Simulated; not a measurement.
# Geometry relaxation, with input and output: TiNH₂Cl₃ (charge +1)

- system: TiNH₂Cl₃, charge +1, multiplicity 2
- method: HF/STO-3G, UHF

The geometry was optimised with HF/STO-3G. Figures and captions count atoms from 1; the log counts them from 0 in places.

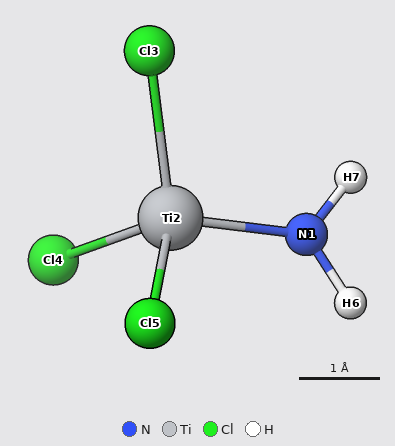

Figure 1. The input geometry (ball-and-stick view, seen at a tilt; atoms are numbered from 1 in the order of the input). Sticks mark near contacts. Bond lengths as drawn: Cl–Ti 2.18 to 2.19 Å, H–N 1.02 Å and N–Ti 1.83 Å.

**Key numbers**

| quantity | value |
| --- | --- |
| outcome | converged |
| total energy | −2258.585104 hartree |
| basis functions | 52 |
| largest force | 0.002 eV/Å |
| ⟨S²⟩ | 0.762 |
| SCF solution under orbital rotations | stable |
| hardware | 1 thread of Arm Neoverse V1, 112 GiB of memory available, shared host |
| wall time | 20 s |
| peak memory | 0.16 GiB |

**The input**
```yaml
crystal:
  periodic: [false, false, false]
  atoms:
    - {symbol: "N", position_ang: [-0.683977, 0.479530, 0.815405]}
    - {symbol: Ti, position_ang: [0.395127, -0.276231, -0.457105]}
    - {symbol: Cl, position_ang: [1.932775, -1.437948, 0.570162]}
    - {symbol: Cl, position_ang: [-0.742682, -1.609116, -1.767710]}
    - {symbol: Cl, position_ang: [1.249474, 1.333477, -1.660803]}
    - {symbol: H, position_ang: [-1.211402, 1.351317, 0.711754]}
    - {symbol: H, position_ang: [-0.878214, 0.090772, 1.742796]}
basis:
  gaussian:
    orbitals: STO-3G
magnetization:
  spin_polarized: true
  initial_magnetization: 1
relax: {}
total_charge: 1
hamiltonian:
  xc: hf
```

Launched with:
```bash
dft run molecule.yaml --threads 1 --pin off --max-ram 3480MiB --events-out events.jsonl --progress --plain --runs-dir runs
```

**What the program printed**
```
The last accepted step is kept in runs//last_step.txt (removed where the run ends without a failure and the disk answers)
Functional definition: HF
  name "HF"
  exchange = exact_x
  correlation = 0
695 factors; integrals over basis functions are off by at most 5.0e-5 eV
mean field evaluation 1: about -61451.0077 eV, gradient 2.8e1 eV
mean field evaluation 2: about -61451.0278 eV, gradient 2.8e1 eV
mean field evaluation 4: about -61458.0703 eV, gradient 1.9e0 eV
mean field evaluation 8: about -61458.1163 eV, gradient 1.8e-4 eV
mean field evaluation 16: about -61455.7145 eV, gradient 8.0e-1 eV
mean field -61458.11494431 eV, -2258.5440663970 hartree, gradient 2.1e-5 eV, S^2 0.760383; 0 other end points of the search recorded, 0 dependent functions left out
the calculation of the forces begins
reference -61458.11494431 eV, -2258.5440663970 hartree; 41, 40 occupied and 11, 12 virtual orbitals, 695 factors
relax step   1: F+E_penalty+E_count = -61458.11494431 eV  Δ(F+E_penalty+E_count) = +0.000e0 eV  max|allowed force component| = 6.975e0 eV/Å  Δτ_max = 0.0000 Å  (42 SCF iters, accepted)
these checks for a lower state are left out or cut short: starts, cluster_reference, orbital_swaps, neighbouring_geometries, increment
695 factors; integrals over basis functions are off by at most 5.8e-5 eV
mean field -61459.14060985 eV, -2258.5817589101 hartree, gradient 7.0e-5 eV, S^2 0.762058; 0 other end points of the search recorded, 0 dependent functions left out
the calculation of the forces begins
reference -61459.14060985 eV, -2258.5817589101 hartree; 41, 40 occupied and 11, 12 virtual orbitals, 695 factors
relax step   2: F+E_penalty+E_count = -61459.14060985 eV  Δ(F+E_penalty+E_count) = -1.026e0 eV  max|allowed force component| = 1.629e0 eV/Å  Δτ_max = 0.1934 Å  (30 SCF iters, accepted)
these checks for a lower state are left out or cut short: starts, cluster_reference, orbital_swaps, neighbouring_geometries, increment
695 factors; integrals over basis functions are off by at most 5.9e-5 eV
mean field -61459.07743835 eV, -2258.5794374005 hartree, gradient 7.8e-5 eV, S^2 0.763658; 0 other end points of the search recorded, 0 dependent functions left out
the calculation of the forces begins
reference -61459.07743835 eV, -2258.5794374005 hartree; 41, 40 occupied and 11, 12 virtual orbitals, 695 factors
relax step   3: F+E_penalty+E_count = -61459.07743835 eV  Δ(F+E_penalty+E_count) = +6.317e-2 eV  max|allowed force component| = 2.652e0 eV/Å  Δτ_max = 0.1970 Å  (33 SCF iters, rejected (line search))
these checks for a lower state are left out or cut short: starts, cluster_reference, orbital_swaps, neighbouring_geometries, increment
695 factors; integrals over basis functions are off by at most 5.9e-5 eV
mean field evaluation 32: about -61459.2107 eV, gradient 7.6e-2 eV
mean field -61459.21071447 eV, -2258.5843352074 hartree, gradient 7.3e-5 eV, S^2 0.762337; 0 other end points of the search recorded, 0 dependent functions left out
the calculation of the forces begins
reference -61459.21071447 eV, -2258.5843352074 hartree; 41, 40 occupied and 11, 12 virtual orbitals, 695 factors
relax step   4: F+E_penalty+E_count = -61459.21071447 eV  Δ(F+E_penalty+E_count) = -7.010e-2 eV  max|allowed force component| = 9.493e-1 eV/Å  Δτ_max = 0.0981 Å  (33 SCF iters, accepted)
these checks for a lower state are left out or cut short: starts, cluster_reference, orbital_swaps, neighbouring_geometries, increment
695 factors; integrals over basis functions are off by at most 5.8e-5 eV
mean field -61459.23103805 eV, -2258.5850820854 hartree, gradient 7.5e-5 eV, S^2 0.762330; 0 other end points of the search recorded, 0 dependent functions left out
the calculation of the forces begins
reference -61459.23103805 eV, -2258.5850820854 hartree; 41, 40 occupied and 11, 12 virtual orbitals, 695 factors
relax step   5: F+E_penalty+E_count = -61459.23103805 eV  Δ(F+E_penalty+E_count) = -2.032e-2 eV  max|allowed force component| = 9.267e-2 eV/Å  Δτ_max = 0.0283 Å  (25 SCF iters, accepted)
these checks for a lower state are left out or cut short: starts, cluster_reference, orbital_swaps, neighbouring_geometries, increment
695 factors; integrals over basis functions are off by at most 5.8e-5 eV
mean field -61459.23158415 eV, -2258.5851021542 hartree, gradient 7.4e-5 eV, S^2 0.762370; 0 other end points of the search recorded, 0 dependent functions left out
the calculation of the forces begins
reference -61459.23158415 eV, -2258.5851021542 hartree; 41, 40 occupied and 11, 12 virtual orbitals, 695 factors
relax step   6: F+E_penalty+E_count = -61459.23158415 eV  Δ(F+E_penalty+E_count) = -5.461e-4 eV  max|allowed force component| = 2.348e-2 eV/Å  Δτ_max = 0.0098 Å  (26 SCF iters, accepted)
these checks for a lower state are left out or cut short: starts, cluster_reference, orbital_swaps, neighbouring_geometries, increment
695 factors; integrals over basis functions are off by at most 5.8e-5 eV
mean field -61459.23163717 eV, -2258.5851041026 hartree, gradient 7.2e-5 eV, S^2 0.762351; 0 other end points of the search recorded, 0 dependent functions left out
the calculation of the forces begins
reference -61459.23163717 eV, -2258.5851041026 hartree; 41, 40 occupied and 11, 12 virtual orbitals, 695 factors
relax step   7: F+E_penalty+E_count = -61459.23163717 eV  Δ(F+E_penalty+E_count) = -5.302e-5 eV  max|allowed force component| = 1.196e-3 eV/Å  Δτ_max = 0.0024 Å  (27 SCF iters, accepted)
695 factors; integrals over basis functions are off by at most 5.8e-5 eV
mean field evaluation 64: about -61459.2316 eV, gradient 1.5e-5 eV
```

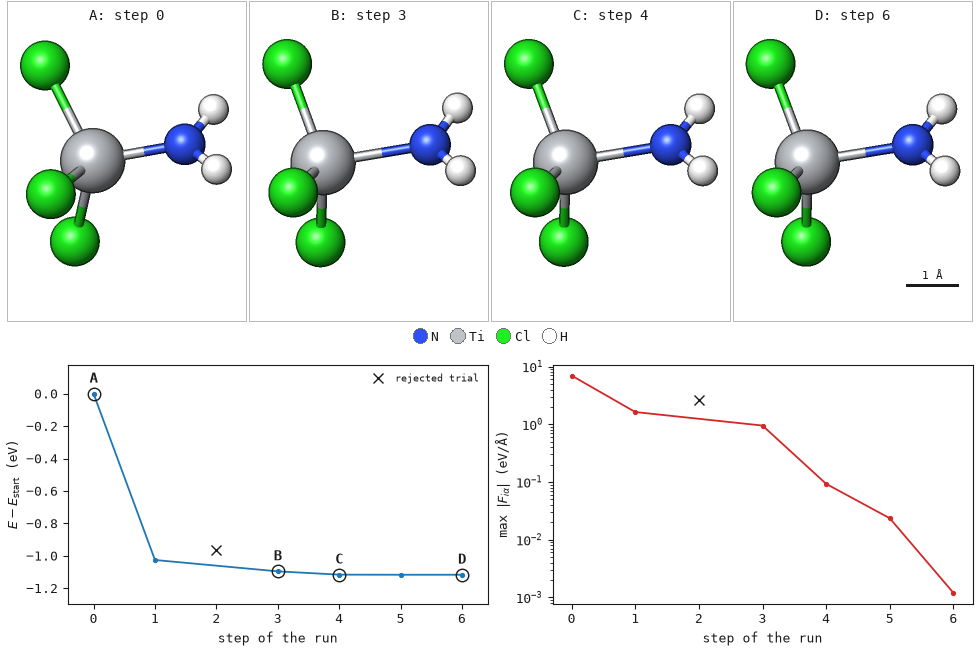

Figure 2. Frames of the relaxation (ball-and-stick view, seen at a tilt) above the curves, on which the letters mark them (the first geometry is step 0 here and step 1 in the log).

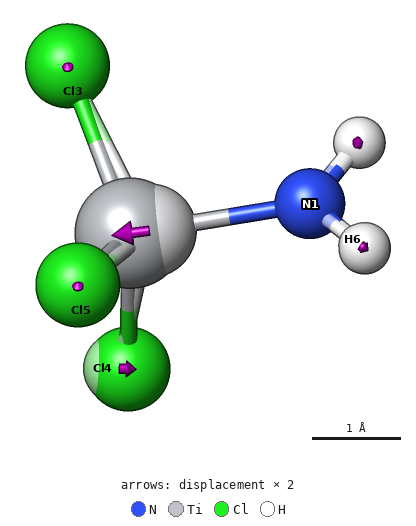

Figure 3. Start (faint) and end (solid) with the displacements as pink arrows, magnified 2 times (ball-and-stick view, seen at a tilt). The two geometries are laid on each other by the best rigid fit. The energy falls by 1.117 eV in 6 geometry steps. Largest force component: 7 eV/Å at the start, 0.0012 eV/Å at the end. The line search rejected the trial step at point 2 (counted from 0) and went back. The atom that moves furthest after the best rigid fit is Ti2 (0.22 Å). Largest moves by element: Ti 0.22 Å, Cl 0.10 Å, H 0.06 Å, N 0.04 Å. Distances before and after: N1–Ti2 1.832 → 2.089 Å, Ti2–Cl4 2.188 → 2.139 Å, Ti2–Cl3 2.184 → 2.140 Å, N1–H6 1.024 → 1.052 Å. Among the angles that change: N1–Ti2–Cl4 111.2° → 101.7°, Cl3–Ti2–Cl4 108.9° → 115.6°, N1–Ti2–Cl3 107.9° → 102.5°. (Atoms are counted from 1 in the order of the input.)

```
mean field -61459.23163717 eV, -2258.5851041026 hartree, gradient 7.2e-5 eV, S^2 0.762351; 1 other end points of the search recorded, 0 dependent functions left out
the calculation of the forces begins
reference -61459.23163717 eV, -2258.5851041026 hartree; 41, 40 occupied and 11, 12 virtual orbitals, 695 factors
Total energy: -61459.23163717 eV, -2258.5851041026 hartree
Atom 0 at    -0.720703     0.483684     0.831396 Å, force    -0.001082     0.000697     0.001166 eV/Å
Atom 1 at     0.537512    -0.361448    -0.606293 Å, force     0.000488    -0.000223    -0.000325 eV/Å
Atom 2 at     1.966313    -1.414913     0.588269 Å, force     0.000018     0.000465     0.000242 eV/Å
Atom 3 at    -0.824523    -1.585482    -1.711586 Å, force    -0.000827    -0.000393    -0.000258 eV/Å
Atom 4 at     1.282017     1.358002    -1.639409 Å, force     0.000040     0.000184     0.000530 eV/Å
Atom 5 at    -1.261851     1.377601     0.712149 Å, force     0.000872    -0.001030    -0.000160 eV/Å
Atom 6 at    -0.917664     0.074356     1.779974 Å, force     0.000490     0.000299    -0.001196 eV/Å
Dipole moment:    -0.969084     0.648072     1.103731 e Å
```

**Trajectory as extended XYZ (Å, eV, eV/Å), 7 frames, from step=1 to step=7**
```
7
Properties=species:S:1:pos:R:3:forces:R:3 step=1 energy=-61458.11494
N    -0.6840    0.4795    0.8154   -3.4490   2.2709   3.8817
Ti    0.3951   -0.2762   -0.4571    5.8245  -4.1609  -6.9751
Cl    1.9328   -1.4379    0.5702   -0.9415   0.7931  -0.2734
Cl   -0.7427   -1.6091   -1.7677    0.3251   0.9240   1.0547
Cl    1.2495    1.3335   -1.6608   -0.5846  -0.6656   0.9074
H    -1.2114    1.3513    0.7118   -0.8574   1.4413  -0.1335
H    -0.8782    0.0908    1.7428   -0.3170  -0.6028   1.5382
7
Properties=species:S:1:pos:R:3:forces:R:3 step=2 energy=-61459.14061
N    -0.7713    0.4268    0.7780   -0.4369   1.2159   1.6288
Ti    0.5102   -0.3556   -0.5907    0.3493  -0.5489  -0.7947
Cl    1.9449   -1.3909    0.5914    0.2339  -0.1793   0.2585
Cl   -0.8120   -1.5876   -1.7174   -0.1538  -0.1818  -0.1803
Cl    1.2684    1.3510   -1.6109    0.1008   0.3362  -0.1556
H    -1.2107    1.3921    0.7216    0.0057  -0.5183  -0.2175
H    -0.8685    0.0960    1.7825   -0.0990  -0.1239  -0.5392
7
Properties=species:S:1:pos:R:3:forces:R:3 step=3 energy=-61459.07744 accepted=F
N    -0.6262    0.5320    0.8598   -2.6523   0.2636   1.1773
Ti    0.5423   -0.3761   -0.6259    0.1214   0.2935   0.3177
Cl    1.9622   -1.4159    0.5853    0.0916  -0.0991  -0.0046
Cl   -0.8262   -1.5966   -1.7241   -0.0882  -0.0115   0.0123
Cl    1.2786    1.3543   -1.6397    0.0586   0.0368  -0.1174
H    -1.3079    1.3727    0.7127    1.4715  -1.1382   0.0409
H    -0.9618    0.0614    1.7866    0.9975   0.6549  -1.4263
7
Properties=species:S:1:pos:R:3:forces:R:3 step=4 energy=-61459.21071
N    -0.7412    0.4901    0.8466    0.8630  -0.5381  -0.9493
Ti    0.5320   -0.3709   -0.6163   -0.3396   0.1923   0.3458
Cl    1.9556   -1.4128    0.5943    0.0045  -0.0064  -0.0082
Cl   -0.8104   -1.6030   -1.7385    0.0228   0.0290   0.0293
Cl    1.2716    1.3603   -1.6332    0.0030  -0.0062  -0.0073
H    -1.2479    1.3926    0.7101   -0.3054   0.2725   0.2062
H    -0.8985    0.0756    1.7916   -0.2482   0.0569   0.3836
7
Properties=species:S:1:pos:R:3:forces:R:3 step=5 energy=-61459.23104
N    -0.7196    0.4827    0.8298   -0.0714   0.0495   0.0842
Ti    0.5318   -0.3618   -0.6049    0.0681  -0.0576  -0.0927
Cl    1.9608   -1.4127    0.5914    0.0047  -0.0043   0.0047
Cl   -0.8215   -1.5896   -1.7176    0.0017   0.0118   0.0143
Cl    1.2765    1.3590   -1.6351    0.0022   0.0066  -0.0041
H    -1.2558    1.3804    0.7102    0.0079  -0.0436   0.0303
H    -0.9111    0.0738    1.7806   -0.0132   0.0376  -0.0367
7
Properties=species:S:1:pos:R:3:forces:R:3 step=6 energy=-61459.23158
N    -0.7202    0.4833    0.8307   -0.0048   0.0055   0.0085
Ti    0.5383   -0.3612   -0.6062   -0.0016  -0.0054  -0.0066
Cl    1.9653   -1.4154    0.5900    0.0010   0.0031  -0.0031
Cl   -0.8255   -1.5847   -1.7102    0.0031   0.0009   0.0000
Cl    1.2805    1.3595   -1.6392    0.0024  -0.0034   0.0021
H    -1.2610    1.3777    0.7100    0.0061  -0.0235   0.0183
H    -0.9163    0.0725    1.7793   -0.0063   0.0228  -0.0193
7
Properties=species:S:1:pos:R:3:forces:R:3 step=7 energy=-61459.23164
N    -0.7207    0.4837    0.8314   -0.0011   0.0007   0.0012
Ti    0.5375   -0.3614   -0.6063    0.0005  -0.0002  -0.0003
Cl    1.9663   -1.4149    0.5883    0.0000   0.0005   0.0002
Cl   -0.8245   -1.5855   -1.7116   -0.0008  -0.0004  -0.0003
Cl    1.2820    1.3580   -1.6394    0.0000   0.0002   0.0005
H    -1.2619    1.3776    0.7121    0.0009  -0.0010  -0.0002
H    -0.9177    0.0744    1.7800    0.0005   0.0003  -0.0012
```

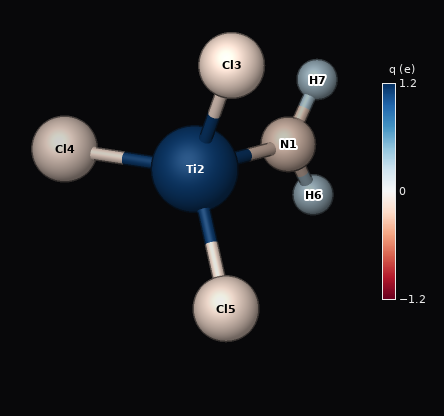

Figure 4. Mulliken charges, as the colour of each atom (ball-and-stick view, seen at a tilt; atoms are numbered from 1 in the order of the input). By element: N −0.23, Ti +1.14, Cl −0.18 to −0.17 and H +0.31 e.
